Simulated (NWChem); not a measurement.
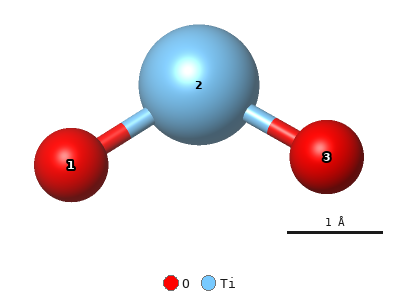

*The input geometry (ball-and-stick view, seen at a tilt; atoms are numbered from 1 in the order of the input). Sticks mark near contacts.*

Bond lengths as drawn: O–Ti 1.63 Å.

## TiO2: polarizability calculation (part 1 of 3)

TiO2, SMILES [O]=[Ti]=[O], computed with KT2 (NWChem form)/6-31G*/LANL2DZ, RKS, core potentials LANL2DZ (NWChem 7.3.0).

The geometry comes from this level: PBE0-D4/def2-TZVP.

Input file
```
start o2ti
title "O2Ti KT2 (NWChem form)"
memory stack 880 mb heap 220 mb global 1100 mb
geometry units angstrom noautosym nocenter noautoz
  O      0.921000     0.928800     0.444600
  Ti     0.135000    -0.492000     0.331600
  O     -1.056100    -0.436800    -0.776200
end
basis spherical bse
  * library 6-31G* except Ti
  Ti library LANL2DZ
end
ecp bse
  Ti library LANL2DZ
end
dft
  xc kt2
  grid medium
  convergence energy 1e-07
  maxiter 200
  mulliken
end
property
  response 1 0
end
task dft property
```

Machine: 1 thread of AMD EPYC (Zen 3), 24 GiB of memory available, shared host.

Run as:
```bash
nwchem o2ti.nw > o2ti.out
```

The program's output
```
Northwest Computational Chemistry Package (NWChem) 7.3.0
             --------------------------------------------------------

           Job information
           ---------------

    nwchem branch   = 7.3.0
    use scalapack   = T
    input           = o2ti.nw
    prefix          = o2ti.
    data base       = ./o2ti.db
    status          = startup
    nproc           =        1

           Memory information
           ------------------

    heap     =     28835838 doubles =      220.0 Mbytes
    stack    =    115343355 doubles =      880.0 Mbytes
    global   =    144179200 doubles =     1100.0 Mbytes (distinct from heap & stack)
    total    =    288358393 doubles =     2200.0 Mbytes
    verify   = yes
    hardfail = no

           Directory information
           ---------------------

  0 permanent = .
  0 scratch   = .

                                NWChem Input Module
                                -------------------

                              O2Ti KT2 (NWChem form)
                              ----------------------

 Scaling coordinates for geometry "geometry" by  1.889725989
 (inverse scale =  0.529177249)

                             Geometry "geometry" -> ""
                             -------------------------

 Output coordinates in angstroms (scale by  1.889725989 to convert to a.u.)

  No.       Tag          Charge          X              Y              Z
 ---- ---------------- ---------- -------------- -------------- --------------
    1 O                    8.0000     0.92100000     0.92880000     0.44460000
    2 Ti                  22.0000     0.13500000    -0.49200000     0.33160000
    3 O                    8.0000    -1.05610000    -0.43680000    -0.77620000

      Atomic Mass
      -----------

      O                 15.994910
      Ti                45.948000

 Effective nuclear repulsion energy (a.u.)     127.0099282098

            Nuclear Dipole moment (a.u.)
            ----------------------------
        X                 Y               Z
 ---------------- ---------------- ----------------
     3.5700703376   -13.0164326093     8.7728639294

            XYZ format geometry
            -------------------
     3
 geometry
 O                     0.92100000     0.92880000     0.44460000
 Ti                    0.13500000    -0.49200000     0.33160000
 O                    -1.05610000    -0.43680000    -0.77620000

 ==============================================================================
                                internuclear distances
 ------------------------------------------------------------------------------
       center one      |      center two      | atomic units |  angstroms
 ------------------------------------------------------------------------------
    2 Ti               |   1 O                |     3.07581  |     1.62765
    3 O                |   2 Ti               |     3.07566  |     1.62757
 ------------------------------------------------------------------------------
                         number of included internuclear distances:          2
 ==============================================================================

 ==============================================================================
                                 internuclear angles
 ------------------------------------------------------------------------------
        center 1       |       center 2       |       center 3       |  degrees
 ------------------------------------------------------------------------------
    1 O                |   2 Ti               |   3 O                |   111.78
 ------------------------------------------------------------------------------
                            number of included internuclear angles:          1
 ==============================================================================

 Summary of "ao basis" -> "" (spherical)
 ------------------------------------------------------------------------------
       Tag                 Description            Shells   Functions and Types
 ---------------- ------------------------------  ------  ---------------------
 Ti                         LANL2DZ                  8       22   3s3p2d
 *                           6-31G*                all atoms except Ti

                 ECP       "ecp basis" -> "" (cartesian)
                -----
  [basis functions not shown]

                              NWChem Property Module
                              ----------------------

                              O2Ti KT2 (NWChem form)

                                 NWChem DFT Module
                                 -----------------

                              O2Ti KT2 (NWChem form)

                      Basis "ao basis" -> "ao basis" (spherical)
                      -----
  [basis functions not shown]

 Summary of "ao basis" -> "ao basis" (spherical)
 ------------------------------------------------------------------------------
       Tag                 Description            Shells   Functions and Types
 ---------------- ------------------------------  ------  ---------------------
 Ti                         LANL2DZ                  8       22   3s3p2d
 O                           6-31G*                  6       14   3s2p1d

 Summary of "ao basis" -> "ao basis" (spherical)
 ------------------------------------------------------------------------------
       Tag                 Description            Shells   Functions and Types
 ---------------- ------------------------------  ------  ---------------------
 Ti                         LANL2DZ                  8       22   3s3p2d
 O                           6-31G*                  6       14   3s2p1d

  Caching 1-el integrals

            General Information
            -------------------
          SCF calculation type: DFT
          Wavefunction type:  closed shell.
          No. of atoms     :     3
          No. of electrons :    28
           Alpha electrons :    14
            Beta electrons :    14
          Charge           :     0
          Spin multiplicity:     1
          Use of symmetry is: off; symmetry adaption is: off
          Maximum number of iterations: 200
          AO basis - number of functions:    50
                     number of shells:    20
          Convergence on energy requested:  1.00D-07
          Convergence on density requested:  1.00D-05
          Convergence on gradient requested:  5.00D-04

              XC Information
              --------------
                          KT2 Method XC Functional
                        Slater Exchange Functional  1.072 local
                           KT1 gradient correction  1.000 non-local
            Perdew 1991 LDA Correlation Functional  0.577 local

             Grid Information
             ----------------
          Grid used for XC integration:  medium
          Radial quadrature: Mura-Knowles
          Angular quadrature: Lebedev.
          Tag              B.-S. Rad. Rad. Pts. Rad. Cut. Ang. Pts.
          ---              ---------- --------- --------- ---------
          O                   0.60       49           7.0       434
          Ti                  1.40      112          13.0       590
          Grid pruning is: on
          Number of quadrature shells:   210
          Spatial weights used:  Erf1

          Convergence Information
          -----------------------
          Convergence aids based upon iterative change in
          total energy or number of iterations.
          Levelshifting, if invoked, occurs when the
          HOMO/LUMO gap drops below (HL_TOL):  1.00D-02
          DIIS, if invoked, will attempt to extrapolate
          using up to (NFOCK): 10 stored Fock matrices.

                    Damping( 0%)  Levelshifting(0.5)       DIIS
                  --------------- ------------------- ---------------
          dE  on:    start            ASAP                start
          dE off:    2 iters        200 iters           200 iters

      Screening Tolerance Information
      -------------------------------
          Density screening/tol_rho:  1.00D-10
          AO Gaussian exp screening on grid/accAOfunc:  16
          CD Gaussian exp screening on grid/accCDfunc:  20
          XC Gaussian exp screening on grid/accXCfunc:  20
          Schwarz screening/accCoul:  1.00D-08

      Superposition of Atomic Density Guess
      -------------------------------------

 Sum of atomic energies:        -216.06882335

      Non-variational initial energy
      ------------------------------

 Total energy =    -206.519445
 1-e energy   =    -450.653872
 2-e energy   =     169.144571
 HOMO         =      -0.475743
 LUMO         =      -0.143687

   Time after variat. SCF:      0.2

     ---------------------------------------------
      Total Density - Mulliken Population Analysis
     ---------------------------------------------

    Atom       Charge   Shell Charges
 -----------   ------   -------------------------------------------------------
    1 O    8     9.46   2.00  1.00  3.42  0.95  2.08  0.01
    2 Ti  12     9.08   1.98  0.20 -0.01  6.01  0.09 -0.00  0.68  0.13
    3 O    8     9.46   2.00  1.00  3.42  0.95  2.08  0.01
   Time prior to 1st pass:      0.2

 Grid_pts file          = ./o2ti.gridpts.0
 Record size in doubles =  12289        No. of grid_pts per rec  =   3070
 Max. records in memory =     46        Max. recs in file   = *********

           Memory utilization after 1st SCF pass:
           Heap Space remaining (MW):        0.00                 194
          Stack Space remaining (MW):      115.34           115342964

   convergence    iter        energy       DeltaE   RMS-Dens  Diis-err    time
 ---------------- ----- ----------------- --------- --------- ---------  ------
 d= 0,ls=0.0,diis     1   -210.1782869112 -2.85D+02  1.19D-01  4.99D+00     0.6
 d= 0,ls=0.0,diis     2   -189.9476582936  2.02D+01  1.06D-01  7.72D+01     0.9
 d= 0,ls=0.0,diis     3   -211.0034153429 -2.11D+01  9.08D-03  3.50D-01     1.2
 d= 0,ls=0.0,diis     4   -210.9068307075  9.66D-02  2.54D-03  1.27D+00     1.5
 d= 0,ls=0.0,diis     5   -210.8290820420  7.77D-02  9.60D-03  2.18D+00     1.8
 d= 0,ls=0.0,diis     6   -211.0295540492 -2.00D-01  1.27D-03  4.34D-02     2.1
  Resetting Diis
 d= 0,ls=0.0,diis     7   -211.0335618180 -4.01D-03  4.40D-04  3.41D-03     2.3
 d= 0,ls=0.0,diis     8   -211.0337279554 -1.66D-04  2.38D-03  1.73D-03     2.6
 d= 0,ls=0.0,diis     9   -211.0277969283  5.93D-03  2.07D-03  5.75D-02     2.9
 d= 0,ls=0.0,diis    10   -211.0338314759 -6.03D-03  2.32D-04  7.23D-04     3.2
 d= 0,ls=0.0,diis    11   -211.0339073253 -7.58D-05  1.57D-05  6.11D-06     3.5
 d= 0,ls=0.0,diis    12   -211.0339078629 -5.38D-07  6.72D-06  8.42D-07     3.8
 d= 0,ls=0.0,diis    13   -211.0339079482 -8.53D-08  9.15D-07  1.27D-08     4.1

         Total DFT energy =     -211.033907948160
      One electron energy =     -456.023363600814
           Coulomb energy =      197.009857421994
    Exchange-Corr. energy =      -27.010256972291
 Nuclear repulsion energy =       74.989855202951

 Numeric. integr. density =       27.999997836619

     Total iterative time =      3.9s

                       DFT Final Molecular Orbital Analysis
                       ------------------------------------

 Vector    1  Occ=2.000000D+00  E=-1.917724D+01
              MO Center= -1.0D+00, -4.1D-01, -7.5D-01, r^2= 1.4D-01
   Bfn.  Coefficient  Atom+Function         Bfn.  Coefficient  Atom+Function
  ----- ------------  ---------------      ----- ------------  ---------------
    37      0.987833  3 O  s                  1      0.132309  1 O  s

 Vector    2  Occ=2.000000D+00  E=-1.917722D+01
              MO Center=  8.9D-01,  9.0D-01,  4.2D-01, r^2= 1.4D-01
   Bfn.  Coefficient  Atom+Function         Bfn.  Coefficient  Atom+Function
  ----- ------------  ---------------      ----- ------------  ---------------
     1      0.987832  1 O  s                 37     -0.132297  3 O  s

 Vector    3  Occ=2.000000D+00  E=-2.271392D+00
              MO Center=  1.3D-01, -4.9D-01,  3.3D-01, r^2= 3.4D-01
   Bfn.  Coefficient  Atom+Function         Bfn.  Coefficient  Atom+Function
  ----- ------------  ---------------      ----- ------------  ---------------
    15      1.000528  2 Ti s

 Vector    4  Occ=2.000000D+00  E=-1.443376D+00
              MO Center=  1.3D-01, -4.6D-01,  3.1D-01, r^2= 4.6D-01
   Bfn.  Coefficient  Atom+Function         Bfn.  Coefficient  Atom+Function
  ----- ------------  ---------------      ----- ------------  ---------------
    18      0.712277  2 Ti px                19      0.488407  2 Ti py
    20      0.441323  2 Ti pz                38     -0.058846  3 O  s
     2      0.058530  1 O  s                  4     -0.036949  1 O  py
     6      0.028359  1 O  s                 39     -0.028372  3 O  px
    41     -0.028426  3 O  pz                42     -0.028475  3 O  s
```

The NWChem run behind this (3 atoms in its input) took 11 s of wall time on one thread of AMD EPYC 7B13 (Zen 3). The machine was shared, so the time is rough.
